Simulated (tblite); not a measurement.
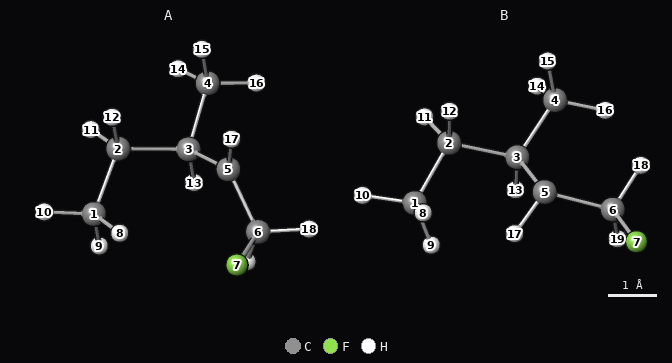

Two geometries of C6H12F (multiplicity 2), drawn at one scale. One is the start of a relaxation, the other its converged end. A ball-and-stick model, seen at a tilt.

These are results of GFN2-xTB geometry optimisation, gas phase (tblite 0.8.0), not measurements. 

### Which one is relaxed?

Structure A is the relaxed one. H17 moves most after the best rigid fit: 2.36 Å. Largest moves by element: H 2.36 Å, F 1.45 Å, C 0.66 Å. Near-neighbour distances that change, for instance: C1–H10 1.133 → 1.088 Å, C5–C6 1.508 → 1.470 Å, C3–C5 1.512 → 1.477 Å, C1–H9 1.120 → 1.088 Å. Among the angles between lasting bonds that change: C3–C5–C6 112.4° → 123.6°, C3–C5–H17 108.3° → 118.5°, C6–C5–H17 112.1° → 117.4°. Among other motions, groups turn about C1–C2 by about 25°. After 182 geometry steps the energy has fallen by 18.5 kcal/mol. Cost: 0.81 s on 1 thread of Arm Neoverse V2, on a shared host.
